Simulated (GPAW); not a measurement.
# Deformation density of ScPt₃

ScPt₃ in the cubic space group Pm3̄m, a = 4.006 Å. The map shows the electron density less that of free, spherical, neutral atoms set at the same places, in a plane through a Pt atom and its nearest neighbour. It comes from a density by PBE in GPAW (a 450 eV cutoff and 6 × 6 × 6 k-points). The cell and the atoms were relaxed with PBE first. Red marks more electrons than in the free atoms, blue fewer; grey discs hide the 0.65 Å about each nucleus in or near the plane.

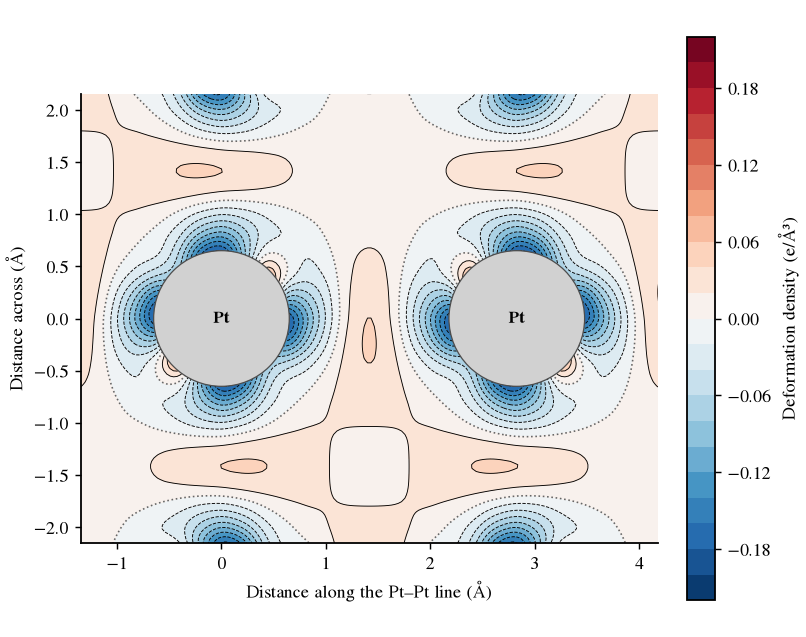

The two atoms are 2.83 Å apart, and the deformation density between them is highest about halfway, at 0.047 e/Å³. There is no strong ridge between the nuclei, as is usual for metals, whose bonding electrons are spread over the whole crystal. In the whole cell, more than half an ångström from the nuclei, the deformation density runs from −0.250 to 0.194 e/Å³. The run says nothing on whether this crystal structure is the stable one.

Unless a measurement is named, the values are calculated.

Run time: 17 s on 4 MPI ranks of Arm Neoverse N1, shared host (GPAW, SCF and density, PBE, ScPt3, 4 atoms, k-mesh 6×6×6, cutoff 450 eV).
